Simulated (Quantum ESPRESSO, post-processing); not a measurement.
# Complex bands of GaP (zinc blende type) under compression and tension, part 4 of 4

Aim: the equilibrium lattice constant of GaP (zinc blende type), and how gap and tunnelling decay along [001] change around it.

Quantum ESPRESSO 7.5; plane-wave DFT, PBE, GBRV ultrasoft pseudopotentials.

So far. Step 6 (SCF with pw.x, a = 5.345 Å): The run needed 12 iterations to bring the estimated error under 1e-09 Ry.

### Step 15. Complex band structure, a = 5.675 Å

Level of this step: complex band structure by pwcond; plane-wave DFT, PBE, GBRV ultrasoft pseudopotentials (Quantum ESPRESSO).

a6.cbs.in reads:

```
&inputcond
  outdir = './out'
  prefixl = 'a6.scf'
  band_file = 'a6.cbs'
  ikind = 0
  ewind = 4.0
  epsproj = 1e-05
  nz1 = 7
  energy0 = 3.5
  denergy = -0.1
/
3
  0.00000000 0.00000000 1.00000000
  0.50000000 0.00000000 1.00000000
  0.50000000 0.50000000 1.00000000
46
```

Command:

```sh
$ OMP_NUM_THREADS=1 mpirun -n 4 pwcond.x -in a6.cbs.in > a6.cbs.out
```

Log:

```text
[banner, memory and clock lines left out]
Program PWCOND v.7.5 starts
[citation notice left out]

[...]
./out/a6.scf.save/

     IMPORTANT: XC functional enforced from input :
     Exchange-correlation= PBE
                           (   1   4   3   4   0   0   0)
     Any further DFT definition will be discarded
     Please, verify this is what you really want

     Check: negative core charge=   -0.000001
     Reading collected, re-writing distributed wavefunctions

===== INPUT FILE containing the left lead =====

     GEOMETRY:

[...]
0.2433069  -0.0000000   3.4000000
  -0.3946583   0.0000000   3.4000000
  -0.4963738   0.0000000   3.4000000
[... further energies and points left out ...]
---  E-Ef =   -0.9000000  k =    0.5000000   0.5000000
---  ie =         45  ik =          3
 Nchannels of the left tip =            0
 Right moving states:
   k1(2pi/a)   k2(2pi/a)   E-Ef (eV)
 Left moving states:
   k1(2pi/a)   k2(2pi/a)   E-Ef (eV)

---  E-Ef =   -1.0000000  k =    0.5000000   0.5000000
---  ie =         46  ik =          3
 Nchannels of the left tip =            0
 Right moving states:
   k1(2pi/a)   k2(2pi/a)   E-Ef (eV)
 Left moving states:
   k1(2pi/a)   k2(2pi/a)   E-Ef (eV)

[...]
```

Wall time 2.8 min (4 MPI ranks of Intel Xeon Platinum 8375C at 2.90GHz (Ice Lake), shared host); peak memory 0.36 GiB.

Numbers from this step:

| Quantity | Value |
| --- | --- |
| peak of the smallest κ at the zone centre | 0.057 Å⁻¹ |
| energy of the peak at the zone centre | 0.4 eV |
| peak of the smallest κ at (1/2, 0) | 0.162 Å⁻¹ |

### Step 16. Ground state, a = 5.758 Å

a7.scf.in reads:

```
&control
  prefix = 'a7.scf'
  outdir = './out'
  pseudo_dir = './pseudo'
  calculation = 'scf'
  tprnfor = .true.
/
&system
  ibrav = 0
  nat = 4
  ntyp = 2
  ecutwfc = 40
  ecutrho = 200
  occupations = 'fixed'
  nbnd = 28
/
&electrons
  conv_thr = 1e-09
  mixing_beta = 0.6
  electron_maxstep = 120
/
ATOMIC_SPECIES
  Ga  69.7230  ga_pbe_v1.4.uspp.F.UPF
  P   30.9738  p_pbe_v1.5.uspp.F.UPF
CELL_PARAMETERS angstrom
  4.07152084607214 0.00000000000000 0.00000000000000
  0.00000000000000 4.07152084607214 0.00000000000000
  0.00000000000000 0.00000000000000 5.75800000000000
ATOMIC_POSITIONS crystal
  Ga  0.000000000000 0.000000000000 0.000000000000
  P   0.500000000000 0.000000000000 0.250000000000
  Ga  0.500000000000 0.500000000000 0.500000000000
  P   0.000000000000 0.500000000000 0.750000000000
K_POINTS automatic
  6 6 6 0 0 0
```

Command:

```sh
$ OMP_NUM_THREADS=1 mpirun -n 4 pw.x -nk 4 -in a7.scf.in > a7.scf.out
```

Log:

```text
[banner, memory and clock lines left out]
Program PWSCF v.7.5 starts
[...]
Message from routine setup:
[...]
number of electrons       =        48.00
     number of Kohn-Sham states=           28
     kinetic-energy cutoff     =      40.0000  Ry
     charge density cutoff     =     200.0000  Ry
[...]
number of k points=    40
[...]
Dense  grid:    30717 G-vectors     FFT dimensions: (  36,  36,  50)
[...]
Starting wfcs are   32 randomized atomic wfcs
[...]
estimated scf accuracy    <      13.35019687 Ry
[...]
estimated scf accuracy    <       8.53826732 Ry
[...]
estimated scf accuracy    <       0.56980606 Ry
[...]
estimated scf accuracy    <       0.11535179 Ry
[...]
estimated scf accuracy    <       0.00016522 Ry
[...]
estimated scf accuracy    <       0.00028693 Ry
[...]
estimated scf accuracy    <       0.00006693 Ry
[...]
estimated scf accuracy    <       0.00002421 Ry
[...]
estimated scf accuracy    <       0.00000270 Ry
[...]
estimated scf accuracy    <       0.00000018 Ry
[...]
estimated scf accuracy    <       0.00000003 Ry
[...]
highest occupied, lowest unoccupied level (ev):     5.7243    6.2480
!    total energy              =    -861.81847828 Ry
     estimated scf accuracy    <          3.0E-10 Ry
[...]
one-electron contribution =    -826.84037054 Ry
     hartree contribution      =     427.00771302 Ry
     xc contribution           =    -108.68796310 Ry
     ewald contribution        =    -353.29785766 Ry
     convergence has been achieved in  12 iterations
[...]
Total force =     0.000000     Total SCF correction =     0.000000
[...]
```

Run time: 13 s. Hardware: 4 MPI ranks; peak memory 0.4 GiB.

Numbers from this step:

| Quantity | Value |
| --- | --- |
| free energy | -11725.6377 eV |
| valence top, on the run's zero | 5.724 eV |
| conduction bottom, on the run's zero | 6.248 eV |
| gap by band count | 0.5237 eV |

### Step 17. Complex band structure, a = 5.758 Å

a7.cbs.in, as its differences from the input of step 15:

```diff
@@ -2,4 +2,4 @@
   outdir = './out'
-  prefixl = 'a6.scf'
-  band_file = 'a6.cbs'
+  prefixl = 'a7.scf'
+  band_file = 'a7.cbs'
   ikind = 0
```

Command:

```sh
$ OMP_NUM_THREADS=1 mpirun -n 4 pwcond.x -in a7.cbs.in > a7.cbs.out
```

Log:

```text
[banner, memory and clock lines left out]
Program PWCOND v.7.5 starts
[citation notice left out]

[...]
./out/a7.scf.save/

     IMPORTANT: XC functional enforced from input :
     Exchange-correlation= PBE
                           (   1   4   3   4   0   0   0)
     Any further DFT definition will be discarded
     Please, verify this is what you really want

     Check: negative core charge=   -0.000001
     Reading collected, re-writing distributed wavefunctions

===== INPUT FILE containing the left lead =====

     GEOMETRY:

[...]
-0.2416125  -0.0000000   3.4000000
 Left moving states:
   k1(2pi/a)   k2(2pi/a)   E-Ef (eV)
   0.2416125  -0.0000000   3.4000000
[... further energies and points left out ...]
---  E-Ef =   -0.9000000  k =    0.5000000   0.5000000
---  ie =         45  ik =          3
 Nchannels of the left tip =            0
 Right moving states:
   k1(2pi/a)   k2(2pi/a)   E-Ef (eV)
 Left moving states:
   k1(2pi/a)   k2(2pi/a)   E-Ef (eV)

---  E-Ef =   -1.0000000  k =    0.5000000   0.5000000
---  ie =         46  ik =          3
 Nchannels of the left tip =            0
 Right moving states:
   k1(2pi/a)   k2(2pi/a)   E-Ef (eV)
 Left moving states:
   k1(2pi/a)   k2(2pi/a)   E-Ef (eV)

[...]
```

Wall time 3.2 min (4 MPI ranks); peak memory 0.37 GiB.

Numbers from this step:

- peak of the smallest κ at the zone centre: 0.036 Å⁻¹
- energy of the peak at the zone centre: 0.3 eV
- peak of the smallest κ at (1/2, 0): 0.155 Å⁻¹

### Step 18. Ground state, a = 5.841 Å

a8.scf.in, as its differences from the input of step 16:

```diff
@@ -1,3 +1,3 @@
 &control
-  prefix = 'a7.scf'
+  prefix = 'a8.scf'
   outdir = './out'
@@ -25,5 +25,5 @@
 CELL_PARAMETERS angstrom
-  4.07152084607214 0.00000000000000 0.00000000000000
-  0.00000000000000 4.07152084607214 0.00000000000000
-  0.00000000000000 0.00000000000000 5.75800000000000
+  4.13021070891062 0.00000000000000 0.00000000000000
+  0.00000000000000 4.13021070891062 0.00000000000000
+  0.00000000000000 0.00000000000000 5.84100000000000
 ATOMIC_POSITIONS crystal
```

Command:

```sh
$ OMP_NUM_THREADS=1 mpirun -n 4 pw.x -nk 4 -in a8.scf.in > a8.scf.out
```

Log:

```text
[banner, memory and clock lines left out]
Program PWSCF v.7.5 starts
[...]
Message from routine setup:
[...]
number of electrons       =        48.00
     number of Kohn-Sham states=           28
     kinetic-energy cutoff     =      40.0000  Ry
     charge density cutoff     =     200.0000  Ry
[...]
number of k points=    40
[...]
Dense  grid:    32173 G-vectors     FFT dimensions: (  36,  36,  50)
[...]
Starting wfcs are   32 randomized atomic wfcs
[...]
estimated scf accuracy    <      13.10256248 Ry
[...]
estimated scf accuracy    <       8.42007047 Ry
[...]
estimated scf accuracy    <       0.53774422 Ry
[...]
estimated scf accuracy    <       0.10620235 Ry
[...]
estimated scf accuracy    <       0.00019750 Ry
[...]
estimated scf accuracy    <       0.00042748 Ry
[...]
estimated scf accuracy    <       0.00007750 Ry
[...]
estimated scf accuracy    <       0.00002811 Ry
[...]
estimated scf accuracy    <       0.00000409 Ry
[...]
estimated scf accuracy    <       0.00000017 Ry
[...]
estimated scf accuracy    <       0.00000006 Ry
[...]
estimated scf accuracy    <          1.1E-09 Ry
[...]
highest occupied, lowest unoccupied level (ev):     5.2582    5.4671
!    total energy              =    -861.80257033 Ry
     estimated scf accuracy    <          6.3E-11 Ry
[...]
one-electron contribution =    -835.42321281 Ry
     hartree contribution      =     430.50852982 Ry
     xc contribution           =    -108.61035534 Ry
     ewald contribution        =    -348.27753200 Ry
     convergence has been achieved in  13 iterations
[...]
Total force =     0.000000     Total SCF correction =     0.000002
[...]
```

The job ended after 15 s (4 MPI ranks; peak memory 0.41 GiB; 59 s of CPU time).

Read from the output:

```
free energy                          : -11725.4213 eV
valence top, on the run's zero       : 5.258 eV
conduction bottom, on the run's zero : 5.467 eV
gap by band count                    : 0.2089 eV
```

### Step 19. Complex band structure, a = 5.841 Å

a8.cbs.in, as its differences from the input of step 17:

```diff
@@ -2,4 +2,4 @@
   outdir = './out'
-  prefixl = 'a7.scf'
-  band_file = 'a7.cbs'
+  prefixl = 'a8.scf'
+  band_file = 'a8.cbs'
   ikind = 0
```

Command:

```sh
$ OMP_NUM_THREADS=1 mpirun -n 4 pwcond.x -in a8.cbs.in > a8.cbs.out
```

Log:

```text
[banner, memory and clock lines left out]
Program PWCOND v.7.5 starts
[citation notice left out]

[...]
./out/a8.scf.save/

     IMPORTANT: XC functional enforced from input :
     Exchange-correlation= PBE
                           (   1   4   3   4   0   0   0)
     Any further DFT definition will be discarded
     Please, verify this is what you really want

     Check: negative core charge=   -0.000001
     Reading collected, re-writing distributed wavefunctions

===== INPUT FILE containing the left lead =====

     GEOMETRY:

[...]
-0.2400322  -0.0000000   3.4000000
 Left moving states:
   k1(2pi/a)   k2(2pi/a)   E-Ef (eV)
   0.2400322  -0.0000000   3.4000000
[... further energies and points left out ...]
---  E-Ef =   -0.9000000  k =    0.5000000   0.5000000
---  ie =         45  ik =          3
 Nchannels of the left tip =            0
 Right moving states:
   k1(2pi/a)   k2(2pi/a)   E-Ef (eV)
 Left moving states:
   k1(2pi/a)   k2(2pi/a)   E-Ef (eV)

---  E-Ef =   -1.0000000  k =    0.5000000   0.5000000
---  ie =         46  ik =          3
 Nchannels of the left tip =            0
 Right moving states:
   k1(2pi/a)   k2(2pi/a)   E-Ef (eV)
 Left moving states:
   k1(2pi/a)   k2(2pi/a)   E-Ef (eV)

[...]
```

Wall time 3.1 min (4 MPI ranks); peak memory 0.39 GiB.

This step gave:

- peak of the smallest κ at the zone centre: 0.015 Å⁻¹
- peak of the smallest κ at (1/2, 0): 0.147 Å⁻¹

K across = (0, 0) in the cell's reciprocal vectors; values within 0.0025 1/Å of each other count once, columns are sorted by size at each energy, a dash where no further value was kept. Table of Im kz of the slowest decaying states by energy, zero at the highest filled level of the SCF mesh:

```csv
energy (eV),decay 1 (Å⁻¹),decay 2 (Å⁻¹),decay 3 (Å⁻¹)
-1.000,0.824,1.55,1.82
-0.500,0.75,1.51,1.77
0.000,0.004,0.009,0.667
0.500,0.227,0.572,1.44
1.000,0.287,0.456,1.40
1.500,0.29,0.311,1.36
2.000,0.028,0.311,1.31
2.500,0.084,0.292,1.27
3.000,0.096,0.251,1.23
3.500,0.161,0.174,1.19
```

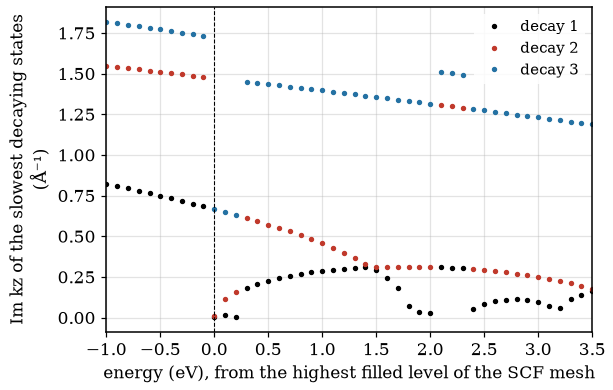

Im kz of the slowest decaying states, plotted against energy.

### Step 20. The series side by side

Energy, gap and decay by lattice constant:

```csv
a (Å),energy over the lowest (eV a cell),gap on the mesh (eV),slowest κ at mid-gap (1/Å),at k across,peak of κ at the zone centre (1/Å)
5.179,0.789,1.28,0.147,the zone centre,0.174
5.262,0.417,1.39,0.142,the zone centre,0.161
5.345,0.173,1.49,0.132,the zone centre,0.141
5.427,0.040,1.57,0.119,the zone centre,0.121
5.510,0.000,1.56,0.100,the zone centre,0.100
5.593,0.041,1.20,0.078,the zone centre,0.078
5.675,0.150,0.85,0.057,the zone centre,0.057
5.758,0.318,0.52,0.036,the zone centre,0.036
5.841,0.534,0.21,0.015,the zone centre,0.015
```

### Step 21. Worked from the printed numbers

Through 10 Å of barrier T ∝ exp(−2κd) is exp(−20 × 0.147) = 0.053 at a = 5.179 Å and exp(−20 × 0.015) = 0.74 at 5.841 Å, interfaces aside.

### Step 22. Outcome

```
lattice constant of least energy              : 5.507 Å
at a = 5.179 Å: gap, slowest decay at mid-gap : 1.28 eV, 0.147 1/Å
at a = 5.262 Å: gap, slowest decay at mid-gap : 1.39 eV, 0.142 1/Å
at a = 5.345 Å: gap, slowest decay at mid-gap : 1.49 eV, 0.132 1/Å
at a = 5.427 Å: gap, slowest decay at mid-gap : 1.57 eV, 0.119 1/Å
at a = 5.510 Å: gap, slowest decay at mid-gap : 1.56 eV, 0.100 1/Å
at a = 5.593 Å: gap, slowest decay at mid-gap : 1.20 eV, 0.078 1/Å
at a = 5.675 Å: gap, slowest decay at mid-gap : 0.85 eV, 0.057 1/Å
at a = 5.758 Å: gap, slowest decay at mid-gap : 0.52 eV, 0.036 1/Å
at a = 5.841 Å: gap, slowest decay at mid-gap : 0.21 eV, 0.015 1/Å
```

**Reading.** At a = 5.510 Å, the point nearest the energy minimum, the gap is 1.56 eV and the slowest state decays with κ = 0.100 1/Å at mid-gap (PBE, GBRV ultrasoft). A third-order Birch-Murnaghan fit puts the least energy at a = 5.507 Å. As the lattice grows from 5.18 to 5.84 Å the gap changes direction (1.28 to 0.21 eV) and the slowest decay at mid-gap falls (0.147 to 0.015 1/Å). Of the three points across the current, the slowest decay belongs to the zone centre throughout. In a two-band model κ at mid-gap is 0.5123 √(m* E_g/4) with m* in electron masses; the values here ask for m* of 0.02 to 0.26, while κ/E_g runs from 0.064 to 0.115 1/(Å eV). κ at mid-gap is interpolated between grid points. Where the gap is indirect this mass is a fitting number, not a band mass. The strain is hydrostatic. Only three points across the current were solved, and the gap is that of the SCF mesh. A semilocal gap is too small, and so are decay constants deep inside it. Spin-orbit coupling is left out; depending on the atoms that carry the levels of interest, it can split and shift them by some tens of meV.

[Logs are printed without paths, hosts, clocks, repeated set-up lines and the standing remarks that a program may print on its own settings, such as how far it seeks lower states.]

[Hosts, paths, dates, database ids (printed as entryN), source tags and the programs' standing remarks are cut or masked in the printed files.]

[Maps of the electrostatic potential energy from the unnamed code leave out the sawtooth potential of an applied field or a dipole correction, so their vacuum need not be flat; planar profiles and work functions include it.]
